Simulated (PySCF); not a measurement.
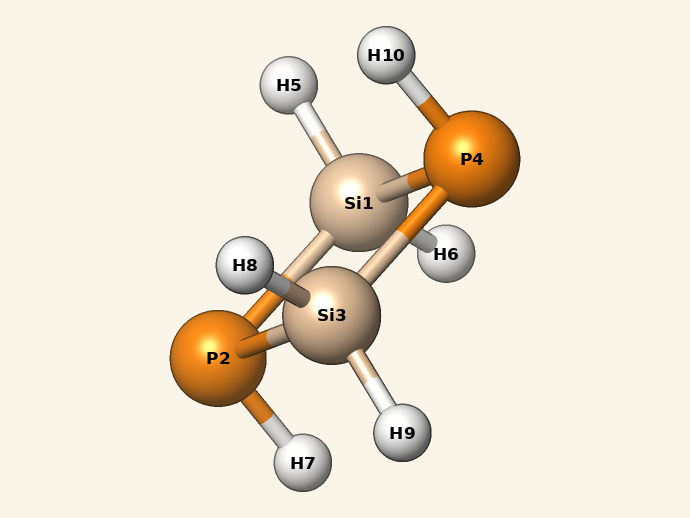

Numbered structure. The geometry was computed by an optimisation with PBE0-D3(BJ)/def2-SVP. No frequency run is at hand to confirm it as a minimum.

> How are the neighbours of atom 1 arranged?

Si1 has 4 neighbours (P2 at 2.29, P4 at 2.29, H5 at 1.49, H6 at 1.49 Å); the arrangement is tetrahedral.

> How are the neighbours of atom 2 arranged?

P2 has 3 neighbours (Si1 at 2.29, Si3 at 2.29, H7 at 1.43 Å); the arrangement is trigonal pyramidal.

> What is the dihedral angle Si1–P2–Si3–P4?

0° in size, that is syn (eclipsed).

The PBE0-D3(BJ)/def2-SVP geometry optimisation behind this (10 atoms in its input) took 12 s of wall time on one thread (processor not recorded).
